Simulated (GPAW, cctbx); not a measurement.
# Structure factors of NbRh₃ by PBE, LDA and RPBE

NbRh₃, cubic, space group Pm3̄m (No. 221); a = 3.898 Å. The same cell was run with PBE, LDA and RPBE in GPAW, and the bars show how far three structure factors of the conventional cell lie from those by PBE. The geometry is the one relaxed with PBE. Core electrons are frozen as in free atoms.

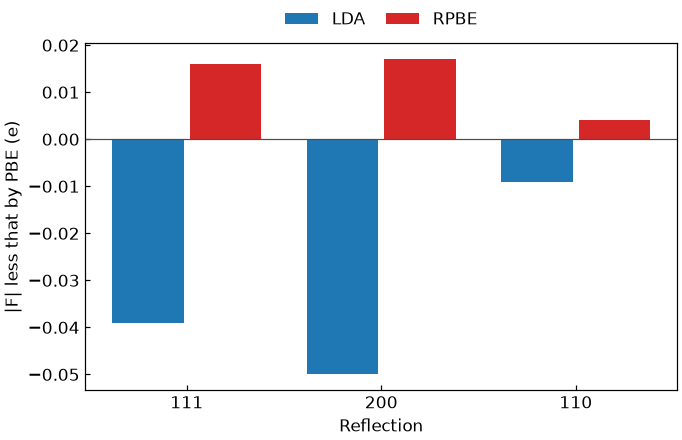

| functional | F(111) (e) | F(200) (e) | F(110) (e) |
| --- | --- | --- | --- |
| PBE | 134.698 | 127.557 | 4.055 |
| LDA | 134.659 | 127.507 | 4.046 |
| RPBE | 134.714 | 127.574 | 4.059 |

The largest difference is −0.050 e, by LDA on 200. For comparison, bonding itself changes |F| of 200 by −0.661 e with PBE, so the choice of functional is a small correction to it. The structure is taken as given: this run doesn't tell whether it is the form that the compound takes at room conditions.

Values given without a source come from calculations.

Measured cost of the runs behind these results (NbRh3), on shared hosts:

| program | run | level | atoms | k-mesh | cutoff | hardware | runs | wall time |
| --- | --- | --- | --- | --- | --- | --- | --- | --- |
| GPAW | SCF and density | PBE | 4 | 6×6×6 | 450 eV | 4 MPI ranks of Arm Neoverse N1 | 1 | 19 s |
| cctbx | structure factors | – | – | – | – | 1 thread of Arm Neoverse N1 | 3 | 0.42 to 0.48 s each |
| GPAW | SCF and density | LDA | 4 | 6×6×6 | 450 eV | 4 MPI ranks of Arm Neoverse N1 | 1 | 17 s |
| GPAW | SCF and density | RPBE | 4 | 6×6×6 | 450 eV | 4 MPI ranks of Arm Neoverse N1 | 1 | 19 s |

Each time is that of one step. Some steps read the files of earlier runs, which need not all be listed here.
